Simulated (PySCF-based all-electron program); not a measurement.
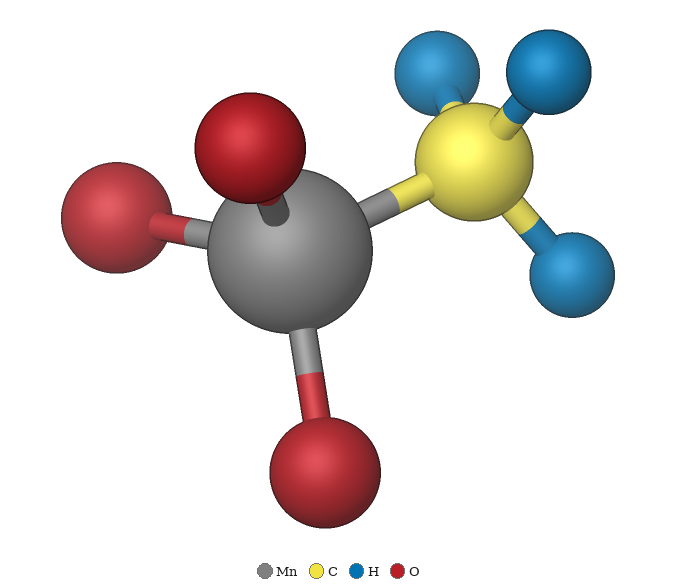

Figure drawn from computed geometries-based all-electron program.

Ball-and-stick drawing of a structure.

Charge 0, singlet. Geometry: a fixed input geometry, not necessarily a minimum.

Identify the structure.

It has 8 atoms: 1 carbon, 3 hydrogen, 1 manganese and 3 oxygen (CH3MnO3). Coordination: 1 Mn tetrahedral; 1 C tetrahedral.
